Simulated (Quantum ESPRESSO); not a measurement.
# Bands of HfS₂ along high-symmetry lines

A single layer of HfS₂ with a hexagonal cell, 2.9 Å from its lowest to its highest nuclei, with a = 3.650 Å in the plane. These bands were taken from a PBE calculation with spin–orbit coupling by Quantum ESPRESSO (a plane-wave cutoff of 680 eV). Dots are the computed points. Zero is the top of the valence band.

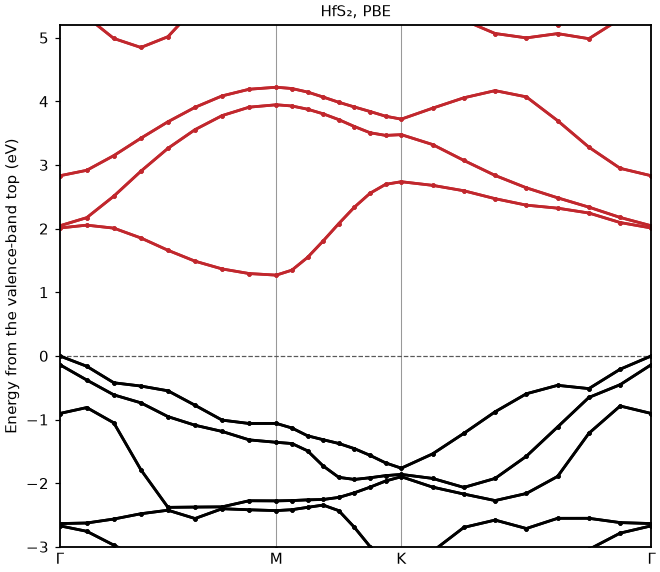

Along this path the valence-band top lies at Γ and the conduction-band bottom at M. The gap between them is 1.27 eV and indirect; the smallest vertical gap is 2.01 eV, at Γ. Gaps from PBE tend to fall short of measured ones, often by a third or more.

| point | highest filled (eV) | lowest empty (eV) | difference (eV) |
| --- | --- | --- | --- |
| Γ | 0.00 | 2.01 | 2.01 |
| M | −1.06 | 1.27 | 2.33 |
| K | −1.76 | 2.74 | 4.50 |

Measured cost of this study's runs, whether or not they are used above (Quantum ESPRESSO's pw.x, PBE, spin-orbit, HfS2, 3 atoms, cutoff 50 Ry), all on 4 MPI ranks of Arm Neoverse V2, shared host:

| run | k-mesh | wall time |
| --- | --- | --- |
| SCF | 9×9×1 | 34 s |
| bands at fixed density | – | 27 s |

Each time is that of one step. Some steps read the files of earlier runs, which need not all be listed here.

[This study's Quantum ESPRESSO runs used version 7.5.]
